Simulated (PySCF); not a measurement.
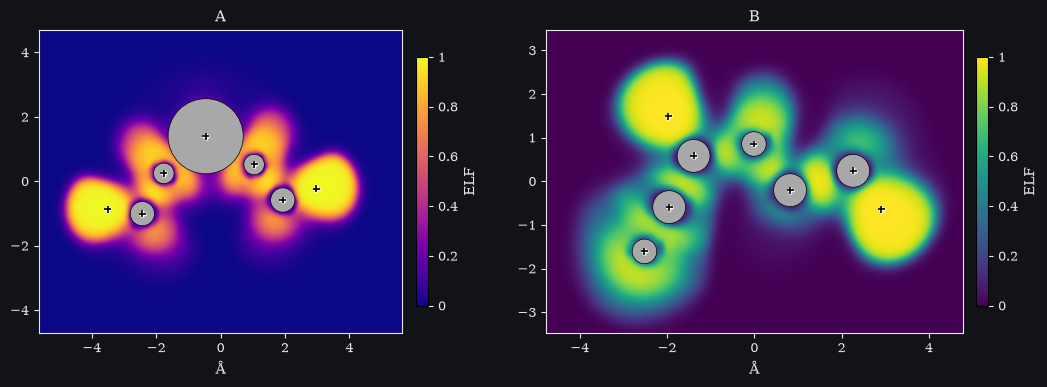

The electron localisation function of 2 systems, each on a plane through atoms (crosses mark nuclei in the plane; grey discs cover the cores).

Theory: PySCF, PBE0/def2-SVPD, SCF density, gas phase, scalar-relativistic core potentials on the heavy atoms.

System 1: C4H4F2O2 (SMILES CC(F)(F)OC=C=O), the plane of atoms C1, C2 and O5. Geometry: GFN2-xTB.

```xyz
12

C    -1.9304   -0.0951    0.1731
C    -0.4382   -0.1897   -0.0563
F    -0.0069   -1.4814    0.1195
F    -0.1396    0.0552   -1.3736
O     0.2264    0.6517    0.7521
C     1.6309    0.6649    0.6405
C     2.3540   -0.0737   -0.1482
O     3.0596   -0.6963   -0.8285
H    -2.2529    0.9215   -0.0297
H    -2.1427   -0.3522    1.2063
H    -2.4347   -0.7873   -0.4947
H     2.0758    1.3816    1.3077
```

System 2: C2H6Cl2N2W (W(NMe)2Cl2), the plane of atoms W1, N2 and C3. Geometry: PBE0-D3(BJ)/def2-SVP; core potentials replace the inner electrons of W.

```xyz
13

W    -1.1863    0.0323   -0.8918
N    -1.2235   -0.0313    0.8471
C    -0.7488   -0.0774    2.1820
H    -0.2521    0.8692    2.4556
H    -1.5844   -0.2371    2.8840
H    -0.0228   -0.8964    2.3226
N     0.4762    0.0328   -1.3986
C     1.8901    0.0263   -1.3137
H     2.3343   -0.1175   -2.3131
H     2.2618    0.9834   -0.9097
H     2.2495   -0.7855   -0.6585
Cl   -2.0452    2.0799   -1.5137
Cl   -2.1182   -1.9308   -1.6698
```

Question: Match each panel to its system.

Answer: Panel A is system 2, C2H6Cl2N2W: the plane holds W, N, C and H. C–N (1.42 Å): the ELF peaks at about 0.95 between the atoms (localised, covalent bonding). Panel B is system 1, C4H4F2O2: the plane holds C, O and H. C–O (1.16 Å): the ELF peaks at about 0.85 between the atoms; a multiple bond.

Of two timed runs behind this (TDDFT PBE0/def2-SVPD; inputs of 12 to 13 atoms), the shorter needed 68 s of wall time and the longer 1.8 min, on one thread of Arm Neoverse N1. The hosts were shared, so the times are rough.
